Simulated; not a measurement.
# AlTlS2 (I-III-VI2 or I-V-VI2 ordering on rocksalt lattice): optics inputs, tried as typed

Which of these optics inputs for AlTlS2 (I-III-VI2 or I-V-VI2 ordering on rocksalt lattice) end well? Each is run as it stands.

Method: plane waves, PAW; the settings change from run to run, as each input shows.

1 further run of the same task is left out (it didn't finish).

## (1) The system as given

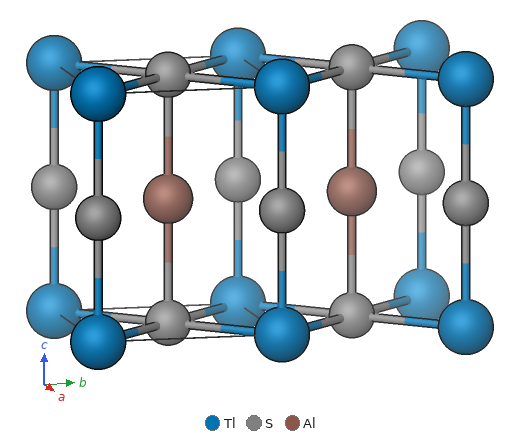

Start, viewed slightly off an axis; thallium blue, sulfur grey, aluminium brown. 1×2×1 cells are drawn. Atoms on the faces are drawn again on the opposite ones.

As a file:

```
CELL_PARAMETERS angstrom
4.00459 0.00000 0.00000
0.00000 4.00459 0.00000
0.00000 0.00000 5.32920
ATOMIC_POSITIONS crystal
Tl 0.00000 0.00000 0.00000
S 0.00000 0.00000 0.50000
Al 0.50000 0.50000 0.50000
S 0.50000 0.50000 0.00000
```

Cell and atoms come from an earlier r2SCAN relaxation. No run includes spin-orbit coupling, which matters for Tl.

For scale, an earlier run with the standard settings (PBE, 6×6×4, gaussian width 0.1 eV, scissors 0 eV) gave tallest peak of ε₂: 65.3 at 0.25 eV.

## (2) Run 1

input.yaml reads:

```yaml
crystal:
  lattice:
    - [4.0045938007, 0.0, 0.0]
    - [0.0, 4.0045938007, 0.0]
    - [0.0, 0.0, 5.3291993313]
  atoms:
    - { symbol: Tl, position: [0.0, 0.0, 0.0] }
    - { symbol: S, position: [0.0, 0.0, 0.5] }
    - { symbol: Al, position: [0.5, 0.5, 0.5] }
    - { symbol: S, position: [0.5, 0.5, 0.0] }
kpoints:
  mp_grid: { grid: [4, 4, 4] }
hamiltonian:
  xc: lda
scf:
  occupations: { method: fermi_dirac, width: 0.02 }
output:
  optics:
    e_range: [0.5, 30]
    de: 40
    sigma: 0.05
    scissors: 0
    scheme: fermi_dirac
    drude_damping: 0.1
    bands: auto
  write_density: true
  write_potential: true
  elf: true
  volumetric_format: npy
```

Command:

```console
$ dft run input.yaml --threads 4 --pin off --max-ram 3686MiB --backend cpu --events-out ev --progress --plain --runs-dir out
```

Output (excerpt; [...] marks lines left out):

```text
Warning: RAYON_NUM_THREADS=4 ignored (pool sized by the plan → 4); use --threads N
[...]
Pseudopotentials: kind: paw
Pseudopotential: Tl, paw, valence charge 13, recommended cutoff 420 eV (normal), Tl.paw
Pseudopotential: S, paw, valence charge 6, recommended cutoff 420 eV (normal), S.paw
Pseudopotential: Al, paw, valence charge 3, recommended cutoff 420 eV (normal), Al.paw
Functional definition: SPW92
[...]
Crystal: 4 atoms, lattice volume = 85.463 Å³
Basis set: ecut = 420 eV, 1641 PW (Γ)
Bands: 18, of which v1, the nominal top of the filled ones, is band 14 counted from 1 (13 counted from 0)
Symmetry: 16 space group operations
Space group: P4/mmm (ITA 123), of the structure as read, at distance tolerance 4.4e-5 Å
k-points: 18 of 64
[...]
SCF iter   1: F=—  HF=-13399.795096 eV  |F-HF|=—  |Δ(HF+E_count)|=         —  Δρ=5.39e-3  dr2=2.07e-2  ethr=1.77e-3  ⟨swp⟩=6.2  Hψ=1751  notcnv=0
[...]
SCF iter   9: F=-13399.788764 eV  HF=-13399.788764 eV  |F-HF|=0.00e0  |Δ(HF+E_count)|=  1.09e-11  Δρ=5.69e-8  dr2=2.67e-12  ethr=1.00e-12  ⟨swp⟩=3.9  Hψ=900  notcnv=0
[...]
NSCF: frozen V_eff on 18 k-points
[...]
SCF converged after 9 iterations
Free energy (F): -13399.788764 eV
[...]
E sigma→0 (E₀):  -13399.786762 eV
Entropy (-TS):   -0.004005 eV (-1.001 meV/atom)
Fermi energy:    7.928329 eV
[...]
--- Band table (eV; the first three rows and the last of 18) ---
  k-point 0: bands = ["-6.4573", "-5.4796", "-3.3444", "-3.2412", "-3.2333", "-3.2333", "-2.3967", "1.9227", "3.6064", "3.9664", "3.9664", "5.1652", "5.4568", "5.7050", "5.7050", "10.9129", "14.0482", "14.0482"]
[...]
```

It took 23 s on 4 threads of Arm Neoverse V1, shared host; peak memory 1 GiB.

What is wrong: The run ended without an error, but left no usable result. The energy step is wider than the whole range. Fix: take a step of about 0.05 eV.

## (3) Run 2

input.yaml, as its differences from that of step 2:

```diff
@@ -11,3 +11,3 @@
 kpoints:
-  mp_grid: { grid: [4, 4, 4] }
+  mp_grid: { grid: [8, 8, 6] }
 hamiltonian:
@@ -18,9 +18,10 @@
   optics:
-    e_range: [0.5, 30]
-    de: 40
-    sigma: 0.05
+    e_range: [2, 30]
+    de: 0.1
+    sigma: 0.15
     scissors: 0
     scheme: fermi_dirac
-    drude_damping: 0.1
+    drude_damping: 0.05
     bands: auto
+    kdotp_interpolation: "off"
   write_density: true
```

Command:

```console
$ dft run input.yaml --threads 4 --pin off --max-ram 3686MiB --backend cpu --events-out ev --progress --plain --runs-dir out
```

Output:

```text
Warning: RAYON_NUM_THREADS=4 ignored (pool sized by the plan → 4); use --threads N
Engine: dft, aarch64-unknown-linux-gnu
[... 5 set-up lines as earlier in the session ...]
  exchange = slater_x
  correlation = pw_c
Crystal: 4 atoms, lattice volume = 85.463 Å³
Basis set: ecut = 420 eV, 1641 PW (Γ)
Bands: 18, of which v1, the nominal top of the filled ones, is band 14 counted from 1 (13 counted from 0)
[... 2 set-up lines as earlier in the session ...]
k-points: 60 of 384
Non-local potential: Tl, projectors of the file, l = 0: 2, l = 1: 2, l = 2: 2, l = 3: 1
Non-local potential: S, projectors of the file, l = 0: 2, l = 1: 2, l = 2: 2
Non-local potential: Al, projectors of the file, l = 0: 2, l = 1: 2, l = 2: 1
PAW form: soft (Blöchl's): semilocal exchange-correlation on the pseudo side does not see the compensation charge
PAW frozen core: Tl, regenerated for the run's functional, and the local potential with it (the file was generated under x = pbe(κ = 0.804, μ = 0.2195149727645171), c = pbe(β = 0.06672455060314922))
PAW frozen core: S, regenerated for the run's functional, and the local potential with it (the file was generated under x = pbe(κ = 0.804, μ = 0.2195149727645171), c = pbe(β = 0.06672455060314922))
PAW frozen core: Al, regenerated for the run's functional, and the local potential with it (the file was generated under x = pbe(κ = 0.804, μ = 0.2195149727645171), c = pbe(β = 0.06672455060314922))
PAW one-centre angular grid: Tl, 590 points (default); XC on 64 Gauss nodes
PAW one-centre angular grid: S, 110 points (default); XC on 64 Gauss nodes
PAW one-centre angular grid: Al, 110 points (default); XC on 64 Gauss nodes
Initial density: superposition of atomic densities (neutral atoms: chi_scale 0, normalization atom), corrected by the library's trained network
Initial wavefunctions: pseudopotential atomic-orbital guess
Functional: x = slater, c = lda
SCF iter   1: F=—  HF=-13399.729365 eV  |F-HF|=—  |Δ(HF+E_count)|=         —  Δρ=5.38e-3  dr2=2.51e-2  ethr=1.77e-3  ⟨swp⟩=6.3  Hψ=5881  notcnv=0
preconditioner: auto → Kerker (q_TF=auto, 2.265 Å⁻¹)  [metal: Δε(μ)=0.045 eV  Ē_g=10.564 eV  σ=0.020 eV  W_gap=0.49  n_scr=18 (ndim 8)  ℏωp=21.3 eV  f_vac=0.000  D(μ)=2.39/eV (n_scr^D=18)]
SCF iter   2: F=—  HF=-13399.724154 eV  |F-HF|=—  |Δ(HF+E_count)|=   5.21e-3  Δρ=2.75e-3  dr2=5.75e-3  ethr=8.95e-5  ⟨swp⟩=1.9  Hψ=1728  notcnv=0  defer=4
preconditioner: auto → Resta (q_TF=auto, 2.265 Å⁻¹)  ε∞=5.0  [insulator: Δε(μ)=0.045 eV  Ē_g=10.587 eV  σ=0.020 eV  W_gap=0.50  n_scr=18 (ndim 8)  ℏωp=21.3 eV  f_vac=0.000  D(μ)=2.59/eV (n_scr^D=18)  ε∞_Penn≈5.0]
SCF iter   3: F=—  HF=-13399.722387 eV  |F-HF|=—  |Δ(HF+E_count)|=   1.77e-3  Δρ=6.34e-4  dr2=5.48e-4  ethr=2.05e-5  ⟨swp⟩=2.5  Hψ=1763  notcnv=0  defer=11
SCF iter   4: F=—  HF=-13399.722284 eV  |F-HF|=—  |Δ(HF+E_count)|=   1.03e-4  Δρ=1.90e-4  dr2=3.29e-5  ethr=1.96e-6  ⟨swp⟩=2.1  Hψ=1374  notcnv=0  defer=11
SCF iter   5: F=—  HF=-13399.722281 eV  |F-HF|=—  |Δ(HF+E_count)|=   2.79e-6  Δρ=4.96e-5  dr2=2.12e-6  ethr=1.17e-7  ⟨swp⟩=2.1  Hψ=1505  notcnv=0  defer=11
SCF iter   6: F=—  HF=-13399.722283 eV  |F-HF|=—  |Δ(HF+E_count)|=   1.74e-6  Δρ=9.60e-6  dr2=8.38e-8  ethr=7.58e-9  ⟨swp⟩=2.8  Hψ=1805  notcnv=0  defer=11
SCF iter   7: F=—  HF=-13399.722283 eV  |F-HF|=—  |Δ(HF+E_count)|=   3.12e-8  Δρ=2.37e-6  dr2=6.94e-9  ethr=2.99e-10  ⟨swp⟩=2.5  Hψ=1847  notcnv=0  defer=11
SCF iter   8: F=—  HF=-13399.722283 eV  |F-HF|=—  |Δ(HF+E_count)|=   1.13e-9  Δρ=5.25e-7  dr2=3.16e-10  ethr=2.48e-11  ⟨swp⟩=2.5  Hψ=1825  notcnv=0  defer=11
SCF iter   9: F=—  HF=-13399.722283 eV  |F-HF|=—  |Δ(HF+E_count)|=  3.46e-11  Δρ=1.06e-7  dr2=1.17e-11  ethr=1.13e-12  ⟨swp⟩=2.8  Hψ=1795  notcnv=0  defer=11
SCF iter  10: F=-13399.722283 eV  HF=-13399.722283 eV  |F-HF|=7.28e-12  |Δ(HF+E_count)|=  5.46e-12  Δρ=1.70e-8  dr2=1.94e-13  ethr=1.00e-12  ⟨swp⟩=2.7  Hψ=2388  notcnv=0
SCF 1 converged in 10 iterations: F = -13399.722283 eV  dr2 = 1.94e-13
NSCF: frozen V_eff on 60 k-points
SCF converged after 10 iterations
Free energy (F): -13399.722283 eV
Harris-Foulkes:  -13399.722283 eV  (|F-HF|=7.28e-12)
Internal energy: -13399.718868 eV  (E = F + TS)
E sigma→0 (E₀):  -13399.720575 eV
Entropy (-TS):   -0.003415 eV (-0.854 meV/atom)
Fermi energy:    7.908853 eV
--- Per-component energies (eV) ---
  E_band       = 2.299812
  E_kinetic    = 568.252660
  E_local      = -1357.826293  (includes V_loc(G=0)·N_el)
  E_nonlocal   = 392.164352
  E_hartree    = 518.803771
  E_xc         = -458.886676
  E_vxc        = -345.563824  (∫ρ·V_xc dr)
  E_paw        = -11450.216214  (= ΣΔE_a)
  E_vpaw       = -292.334665  (= ΣTr[D̂ρ^β])
  E_aug_tail   = 0.000032  (compensation charges beyond the density's cutoff)
  E_ewald      = -1612.231050
  E_core_change = 0.220551  (= ΣΔE_core)
  E_smearing   = -0.003415  (= −TS)
  E_closure    = 0.000000  (closes the sum)
  Σ components = -13399.722283   (vs F -13399.722283, Δ=0.00e0)
--- Band table (eV; the first three rows and the last of 60) ---
  k-point 0: bands = ["-6.4537", "-5.4912", "-3.3577", "-3.2564", "-3.2393", "-3.2393", "-2.3982", "1.9278", "3.5997", "3.9634", "3.9634", "5.1713", "5.4634", "5.6934", "5.6934", "10.9175", "14.0598", "14.0598"]
  k-point 1: bands = ["-6.3459", "-5.4967", "-3.3574", "-3.2563", "-3.2442", "-3.2442", "-2.6806", "1.8205", "3.6648", "4.0719", "4.0719", "4.7677", "5.5699", "5.5699", "6.7898", "10.9956", "13.4627", "13.4627"]
  k-point 2: bands = ["-6.0653", "-5.5423", "-3.3568", "-3.2561", "-3.2539", "-3.2539", "-3.2306", "1.8387", "2.8975", "4.3732", "4.3732", "5.2375", "5.2375", "6.2184", "8.2239", "11.1885", "11.8041", "13.2532"]
  k-point 59: bands = ["-5.5108", "-5.0186", "-3.5686", "-3.3328", "-3.3328", "-3.0844", "-2.2882", "1.3269", "2.3198", "3.0504", "3.0504", "3.1167", "3.1167", "8.3967", "8.6172", "11.1721", "12.2903", "12.9710"]
```

It took 13 s on 4 threads of Arm Neoverse V1, shared host; peak memory 0.61 GiB.

optics.tsv begins:

```
# drude_damping_ev = 5e-2
# drude_plasma_energy_squared_ev2(xx yy zz xy xz yz) = 39.990769 39.990769 51.667509 -0.000000 -0.000000 -0.000000
# drude_plasma_energy_ev(xx yy zz) = 6.323826 6.323826 7.188011
# f_sum_n_eff(xx yy zz) = 27.530049 27.530049 26.103381 of n_electrons = 28.000000
# n_bands = 73
# n_bands_set_by = photon_energy
# valid_up_to_ev = 34.146961
```

The dielectric function from optics.tsv (yy equals xx), one row in 18 (narrow peaks fall between the rows):

```tsv
E (eV)	ε₂ xx	ε₂ zz	ε₁ xx	ε₁ zz
2.00	3.36	2.02	5.65	0.41
3.80	12.08	8.96	-0.56	-2.81
5.60	7.78	7.36	-4.36	-0.82
7.40	4.05	6.46	-2.16	-2.66
9.20	2.29	2.50	-1.69	-2.15
11.00	1.22	0.94	-1.33	-1.27
12.80	0.78	0.78	-0.60	-0.26
14.60	0.76	0.76	-0.15	-0.02
16.40	0.77	0.76	-0.13	-0.17
18.20	0.38	0.40	0.11	0.16
20.00	0.35	0.26	0.28	0.33
21.80	0.29	0.24	0.47	0.55
23.60	0.28	0.27	0.50	0.54
25.40	0.20	0.17	0.63	0.66
27.20	0.25	0.24	0.72	0.77
29.00	0.26	0.24	0.74	0.74
```

Tallest peaks of ε₂ (mean of the periodic axes): 17.4 at 2.90 eV, 9.2 at 4.80 eV, 5.2 at 7.20 eV. The bands are partly filled, so the low end hangs on the mesh and the damping.

(Continued in part 2 of 2.)
